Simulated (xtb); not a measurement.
**GFN1-xTB run of C3H5NS (SMILES SC1C=NC1)**

What is the vertical singlet–triplet gap of C3H5NS at GFN1-xTB? 

The calculation is run with xtb 6.7.1.

10 further runs of the same task are left out: 10 set aside as unsound or not needed.

## (1) Starting point

The species is C3H5NS (10 atoms), meant as a singlet with charge 0. SMILES: `SC1C=NC1`. The shape is that of a GFN2-xTB optimisation. This is one conformer, not always the lowest.

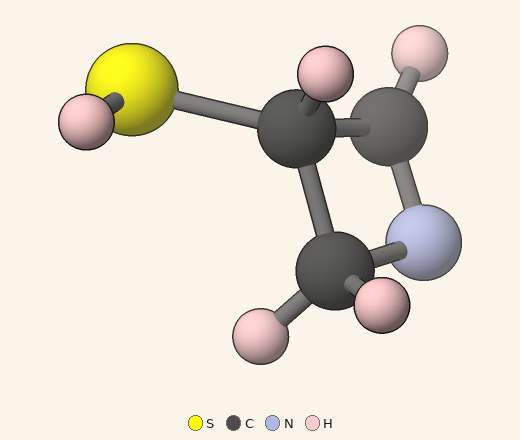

The structure, seen from a chosen angle (sulfur yellow, carbon dark grey, nitrogen light blue, hydrogen pink).

## (2) Energy and forces at GFN1-xTB

The input, struc.xyz:

```xyz
10

S     -1.79963000     0.62820000    -0.72631000
C     -0.10853000    -0.02927000    -0.52508000
C      0.01545000    -1.36939000     0.12148000
N      0.72152000    -1.02061000     1.12657000
C      0.69122000     0.39708000     0.73140000
H     -1.41195000     1.84147000    -1.11811000
H      0.41770000     0.07559000    -1.47484000
H     -0.34249000    -2.34973000    -0.13741000
H      0.13744000     1.00576000     1.44365000
H      1.67927000     0.82091000     0.55864000
```

The run is started by

```bash
$ xtb struc.xyz --chrg 0 --gfn 1 --grad | tee run.log
```

What it wrote:

```text
* xtb version 6.7.1
[...]
          :  # basis functions                  36          :
[...]
          :  # electrons                        28          :
[...]
          :  Hamiltonian                  GFN1-xTB          :
[...]
          :  net charge                          0          :
          :  unpaired electrons                  0          :
[...]
   *** convergence criteria satisfied after 9 iterations ***
[...]
         ::                     SUMMARY                     ::
         :::::::::::::::::::::::::::::::::::::::::::::::::::::
         :: total energy             -15.859168597479 Eh    ::
         :: gradient norm              0.013436084835 Eh/a0 ::
         :: HOMO-LUMO gap              3.541120472124 eV    ::
         ::.................................................::
         :: SCC energy               -16.015279057706 Eh    ::
         :: -> electrostatic           0.020447386232 Eh    ::
         :: repulsion energy           0.159652543830 Eh    ::
         :: dispersion energy         -0.003542083603 Eh    ::
         :: halogen bond corr.         0.000000000000 Eh    ::
         :: add. restraining           0.000000000000 Eh    ::
         :: total charge              -0.000000000000 e     ::
         :::::::::::::::::::::::::::::::::::::::::::::::::::::
[...]
        14        2.0000           -0.4030273             -10.9669 (HOMO)
        15                         -0.2728935              -7.4258 (LUMO)
[...]
     #   Z sym  total        # sym  WBO       # sym  WBO       # sym  WBO
 ---------------------------------------------------------------------------
     1  16 S    2.033 --     6 H    0.979     2 C    0.962
     2   6 C    3.974 --     3 C    1.026     5 C    0.987     7 H    0.968
                             1 S    0.962
     3   6 C    3.963 --     4 N    1.897     2 C    1.026     8 H    0.970
     4   7 N    3.004 --     3 C    1.897     5 C    0.993
     5   6 C    3.975 --     4 N    0.993     2 C    0.987    10 H    0.974
                             9 H    0.973
     6   1 H    0.992 --     1 S    0.979
     7   1 H    1.012 --     2 C    0.968
     8   1 H    1.008 --     3 C    0.970
     9   1 H    1.022 --     5 C    0.973
    10   1 H    1.011 --     5 C    0.974
 ---------------------------------------------------------------------------
[...]
          | TOTAL ENERGY              -15.859168597479 Eh   |
          | GRADIENT NORM               0.013436084835 Eh/α |
          | HOMO-LUMO GAP               3.541120472124 eV   |
           -------------------------------------------------
[...]
```

Standard error:

```text
normal termination of xtb
```

It took 0.026 s on 1 thread of Intel Xeon 6975P-C (Granite Rapids), shared host.

## (3) The triplet

The input, xcontrol:

```
$chrg 0
$spin 2
$end
```

The input, in.coord:

```
$coord angs
    -1.7996300     0.6282000    -0.7263100  S
    -0.1085300    -0.0292700    -0.5250800  C
     0.0154500    -1.3693900     0.1214800  C
     0.7215200    -1.0206100     1.1265700  N
     0.6912200     0.3970800     0.7314000  C
    -1.4119500     1.8414700    -1.1181100  H
     0.4177000     0.0755900    -1.4748400  H
    -0.3424900    -2.3497300    -0.1374100  H
     0.1374400     1.0057600     1.4436500  H
     1.6792700     0.8209100     0.5586400  H
$end
```

The run is started by

```bash
$ xtb in.coord -I xcontrol --json --gfn 1 --grad | tee out.txt
```

What it wrote:

```text
* xtb version 6.7.1
[...]
          :  # basis functions                  36          :
[...]
          :  # electrons                        28          :
[...]
          :  Hamiltonian                  GFN1-xTB          :
[...]
          :  net charge                          0          :
          :  unpaired electrons                  2          :
[...]
   *** convergence criteria satisfied after 19 iterations ***
[...]
         ::                     SUMMARY                     ::
         :::::::::::::::::::::::::::::::::::::::::::::::::::::
         :: total energy             -15.708918541490 Eh    ::
         :: gradient norm              0.171111864054 Eh/a0 ::
         :: HOMO-LUMO gap              1.518933351543 eV    ::
         ::.................................................::
         :: SCC energy               -15.865029001717 Eh    ::
         :: -> electrostatic           0.019921259145 Eh    ::
         :: repulsion energy           0.159652543830 Eh    ::
         :: dispersion energy         -0.003542083603 Eh    ::
         :: halogen bond corr.         0.000000000000 Eh    ::
         :: add. restraining           0.000000000000 Eh    ::
         :: total charge               0.000000000000 e     ::
         :::::::::::::::::::::::::::::::::::::::::::::::::::::
[...]
        15        1.0000           -0.2517440              -6.8503 (HOMO)
        16                         -0.1959243              -5.3314 (LUMO)
[...]
     #   Z sym  total        # sym  WBO       # sym  WBO       # sym  WBO
 ---------------------------------------------------------------------------
     1  16 S    2.339 --     6 H    0.976     2 C    0.926     4 N    0.248
                             3 C    0.112
     2   6 C    3.940 --     3 C    1.013     7 H    0.946     5 C    0.944
                             1 S    0.926     4 N    0.101
     3   6 C    3.599 --     4 N    1.425     2 C    1.013     8 H    0.972
                             1 S    0.112
     4   7 N    2.814 --     3 C    1.425     5 C    0.973     1 S    0.248
                             2 C    0.101
     5   6 C    3.957 --     9 H    0.977    10 H    0.976     4 N    0.973
                             2 C    0.944
     6   1 H    0.996 --     1 S    0.976
     7   1 H    1.020 --     2 C    0.946
     8   1 H    1.003 --     3 C    0.972
[...]
          | TOTAL ENERGY              -15.708918541490 Eh   |
          | GRADIENT NORM               0.171111864054 Eh/α |
          | HOMO-LUMO GAP               1.518933351543 eV   |
           -------------------------------------------------
[...]
```

Standard error:

```text
normal termination of xtb
```

Wall time 0.029 s (1 thread of Intel Xeon 6975P-C (Granite Rapids), shared host).

## (4) What came out

At GFN1-xTB:

| quantity | value |
| --- | --- |
| singlet: total energy | -15.85917 Eh |
| singlet: dipole moment | 2.88 D |
| singlet: HOMO energy | -10.97 eV |
| singlet: LUMO energy | -7.43 eV |
| singlet: HOMO–LUMO gap | 3.54 eV |
| singlet: dispersion energy | -9.30 kJ/mol |
| singlet: largest force on an atom | 0.338 eV/Å |
| triplet: total energy | -15.70892 Eh |
| triplet: dipole moment | 3.82 D |
| triplet: HOMO energy (partly filled) | -6.85 eV |
| triplet: LUMO energy | -5.33 eV |
| triplet: dispersion energy | -9.30 kJ/mol |
| triplet: largest force on an atom | 6.719 eV/Å |
| vertical energy of the triplet above the singlet | 4.089 eV |

**Reading.** The method runs without spin polarisation, so open shells lack the exchange term that lowers high spin: such gaps come out too high and can have the wrong sign. The largest force (singlet) is 0.34 eV/Å: the shape isn't a stationary point for this species at this level. At this shape the triplet lies 4.09 eV (94 kcal/mol) above the singlet. Mulliken charges (singlet) run from -0.33 on N4 to +0.16 on C3.
